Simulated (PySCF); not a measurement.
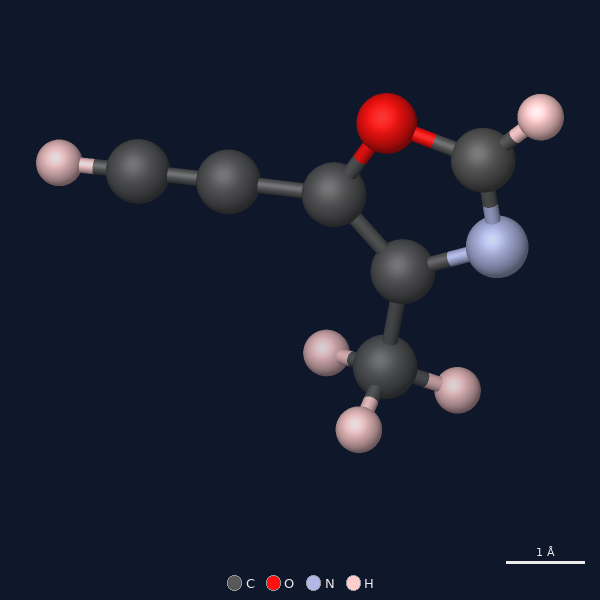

Rendered structure (ball-and-stick style).

Computed geometry: GFN2-xTB optimisation. No frequency run is at hand to confirm it as a minimum.

Count the atoms of each element.

Answer. C6H5NO, 13 atoms: 6 carbon, 5 hydrogen, 1 nitrogen and 1 oxygen.

Does it have rings?

Answer. Independent rings (smallest set): 1 of 5 members, 1 of them aromatic.

What is the point group of this geometry?

Answer. C1.

Write the SMILES.

Answer. C#Cc1ocnc1C

More results for the same structure follow; atom numbers are the same in all pictures, views and colours differ.

Geometry

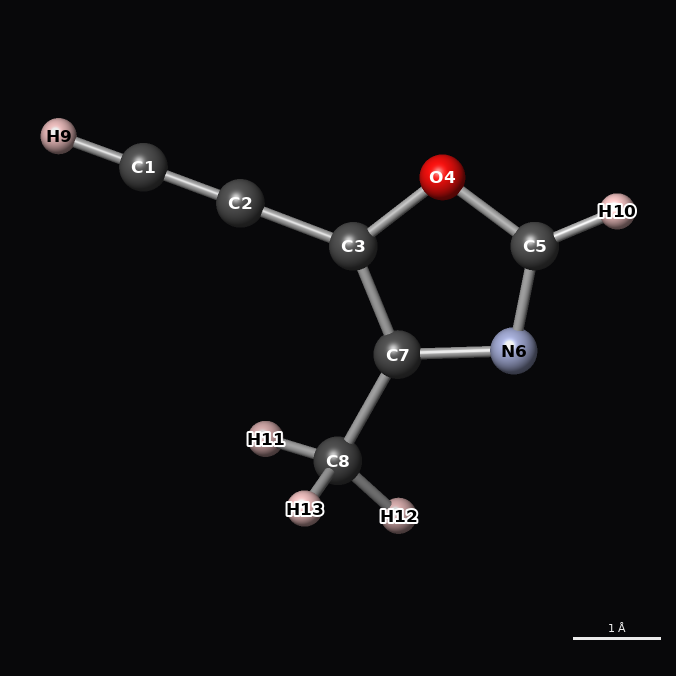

Numbered structure. No frequency run is at hand to confirm it as a minimum.

Describe the coordination of atom 2.

Answer. C2 has 2 neighbours (C1 at 1.20, C3 at 1.40 Å); the arrangement is linear.

How are the neighbours of atom 5 arranged?

Answer. C5 has 3 neighbours (O4 at 1.33, N6 at 1.29, H10 at 1.07 Å); the arrangement is trigonal planar.

How are the neighbours of atom 3 arranged?

Answer. C3 has 3 neighbours (C2 at 1.40, O4 at 1.36, C7 at 1.38 Å); the arrangement is trigonal planar.

What is the geometry at N6?

Answer. N6 has 2 neighbours (C5 at 1.29, C7 at 1.37 Å); the arrangement is bent.

Which bond is the longest?

Answer. C7–C8, 1.483 Å.

What is the dihedral angle C2–C3–O4–C5?

Answer. 180° in size, that is anti.

Ring current

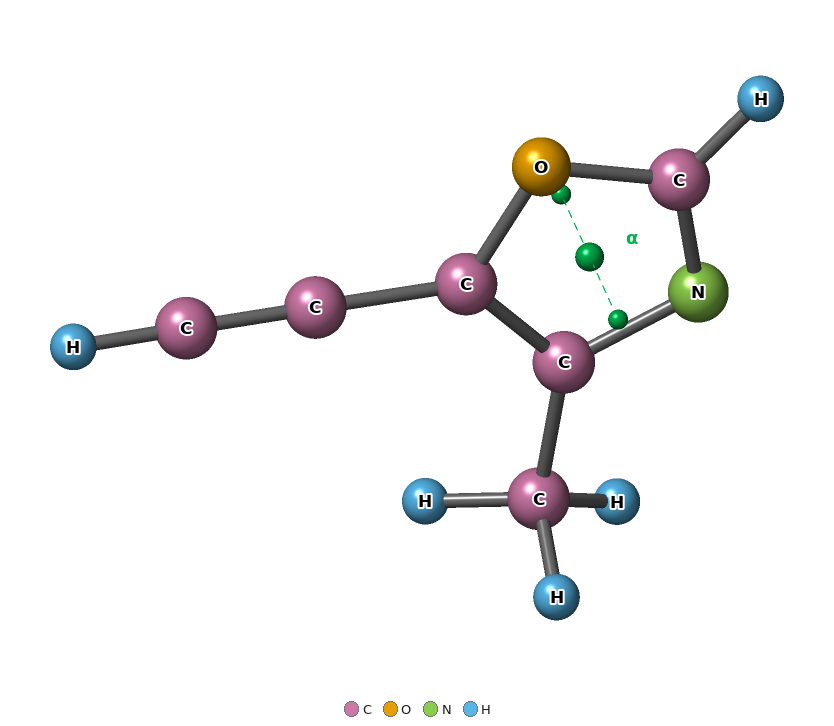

The small points mark where nucleus-independent chemical shifts (NICS) were computed: at the centre of each lettered ring and 1 Å above and below it. No frequency run is at hand to confirm it as a minimum. Properties computed with GIAO PBE0/pcSseg-1 NMR shielding, non-relativistic, gas phase (PySCF 2.14.0).

Give NICS(0), NICS(1) and the out-of-plane component NICS(1)zz for each ring (means of the two sides).

| ring | members | NICS(0) | NICS(1) | NICS(1)zz |
| --- | --- | --- | --- | --- |
| α | C3NO | −11.3 | −10.3 | −25.6 |

Values in ppm.

What do the values say about the ring currents?

Answer. Ring α: diatropic, as in an aromatic ring. NICS is one index among several.

NMR shielding

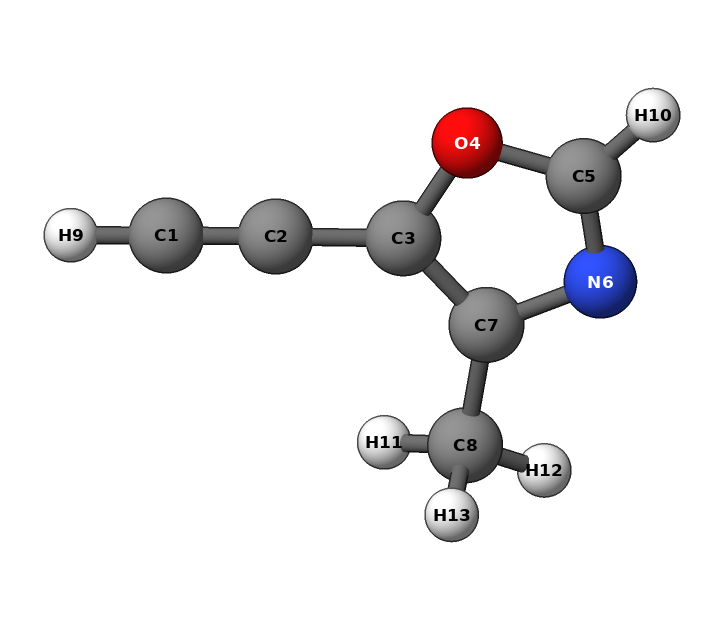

No frequency run is at hand to confirm it as a minimum. Level of theory: GIAO PBE0/pcSseg-1 NMR shielding, non-relativistic, gas phase (PySCF 2.14.0). Principal shieldings σ11 ≤ σ22 ≤ σ33, span Ω = σ33 − σ11, skew κ = 3(σiso − σ22)/Ω.

Give the shielding tensors of the O atoms.

| atom | σ11 | σ22 | σ33 | σiso | Ω | κ |
| --- | --- | --- | --- | --- | --- | --- |
| O4 | −129.1 | −55.8 | 191.5 | 2.2 | 320.5 | 0.54 |

Shieldings and span in ppm.

Electronic properties

No frequency run is at hand to confirm it as a minimum. Level of theory: PBE0/def2-SVPD, gas phase (PySCF 2.14.0). Excitations: vertical, linear response.

What does the calculation give?

- dipole moment: 0.94 D
- HOMO energy (Kohn–Sham orbital): −6.74 eV
- LUMO energy (Kohn–Sham orbital): −1.06 eV
- HOMO–LUMO gap: 5.68 eV
- mean static polarisability: 80.2 bohr³
- lowest vertical singlet excitation: 5.15 eV
- its oscillator strength: 0.322

Charges

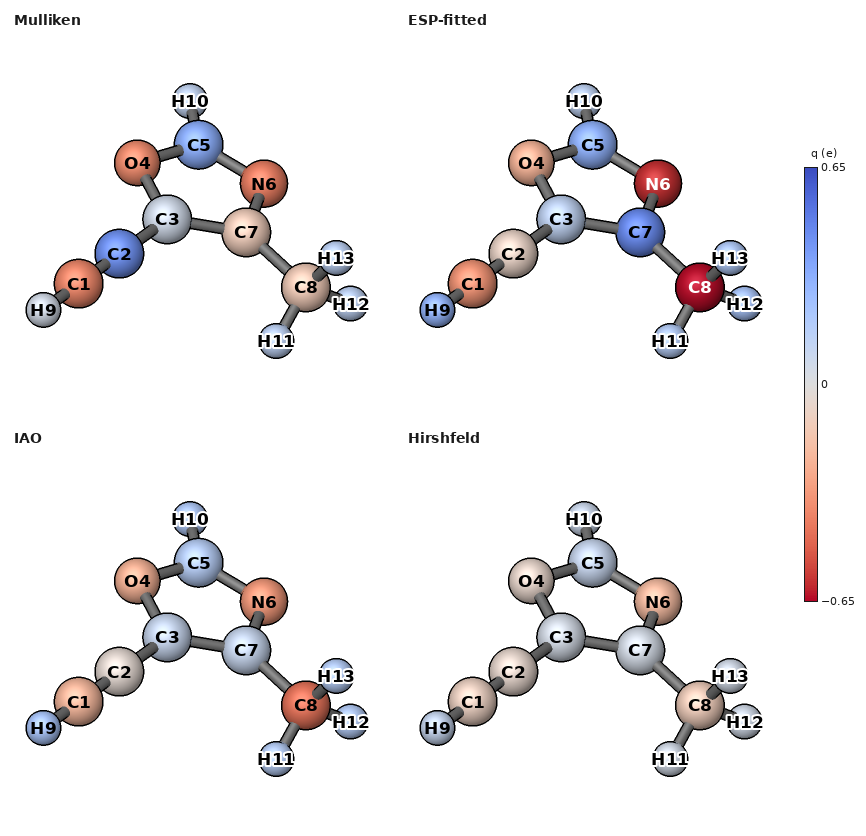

Atomic charges of one calculation by 4 schemes, on one colour scale. No frequency run is at hand to confirm it as a minimum. Computed with PBE0/pcSseg-1 (PySCF 2.14.0).

Which scheme gives the most polar picture (largest mean size of the charges)?

Answer. The ESP-fitted charges are the largest in size here, and the Hirshfeld charges the smallest.

On which atom do the schemes disagree most?

Answer. On C7 (from −0.12 to 0.45 e).

List the charges (e), one line for each set of equivalent atoms.

```
atom  Mulliken  ESP-fitted    IAO  Hirshfeld
  C1     −0.38       −0.34  −0.21      −0.09
  C2      0.43       −0.08  −0.04      −0.06
  C3      0.06        0.12   0.09       0.04
  O4     −0.36       −0.23  −0.23      −0.06
  C5      0.32        0.31   0.16       0.09
  N6     −0.40       −0.59  −0.32      −0.19
  C7     −0.12        0.45   0.09       0.04
  C8     −0.13       −0.64  −0.44      −0.11
  H9      0.05        0.29   0.21       0.10
 H10      0.12        0.13   0.19       0.08
 H11      0.13        0.17   0.16       0.05
 H12      0.14        0.21   0.17       0.05
 H13      0.14        0.19   0.16       0.05
```

Mulliken values depend strongly on the basis set and can even reverse the polarity of a bond.

Wall times with 13 atoms in the input: PBE0/pcSseg-1 NMR shielding, 36 s; TDDFT PBE0/def2-SVPD, 56 s. They ran on one thread of Arm Neoverse N1. This isn't a like-for-like benchmark. The hosts were shared, so the times are rough.
